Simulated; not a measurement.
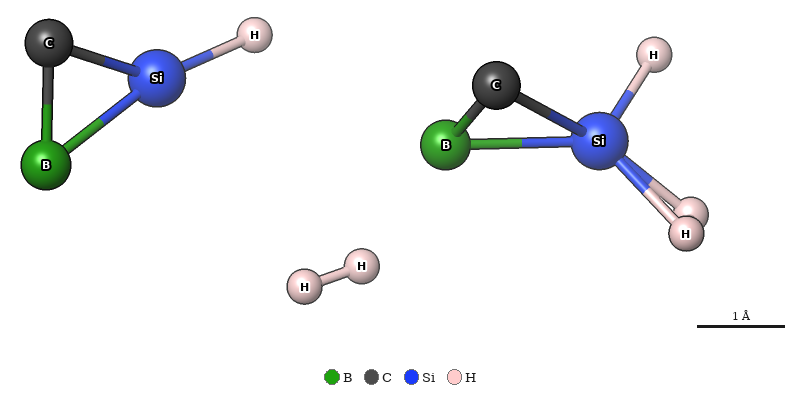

Two geometries of CH$_{3}$BSi, drawn at one scale. One is the start of a relaxation, the other its converged end. The picture is a ball-and-stick view, seen at a tilt.

Theory: RKS PBE-D4/def2-SVP. Set-up: force threshold 0.03 eV/Å; at most 250 steps.

Which geometry has the lower energy?

Answer. The left one is the relaxed one. An H atom moves most after the best rigid fit: 1.01 Å. Largest moves by element: H 1.01 Å, Si 0.88 Å, C 0.76 Å, B 0.57 Å. Among the contacts that change: H–Si 1.420 → 3.256 Å, H–Si 1.487 → 2.951 Å, C–Si 2.003 → 1.753 Å, B–C 1.351 → 1.428 Å. Bonds break: H–Si (1.42 → 3.26 Å), H–Si (1.49 → 2.95 Å). Among the angles between lasting bonds that change: B–Si–H 125.8° → 166.4°, C–Si–H 119.4° → 147.1°, C–B–Si 76.3° → 63.0°. Among other motions, torsion angles change about C–Si by about 65°. Over 21 accepted moves (24 points after the start) the energy falls by 294.9 kJ/mol. The largest force component goes from 7.6 to 0.017 eV/Å. The line search rejected the trial steps at points 8, 12, 14 of the run, counted from 0. The forces were under the threshold at step 11 (counted from 0), but the run went on from there.

Cost: the run behind this (6 atoms in its input) needed 19 s (wall time) on 2 threads of Arm Neoverse V2. Launch command: `dft run in.yaml --threads 2 --pin off --events-out ev --progress --plain --max-ram 4352MiB`. The host was shared with other jobs. The program was a development build.
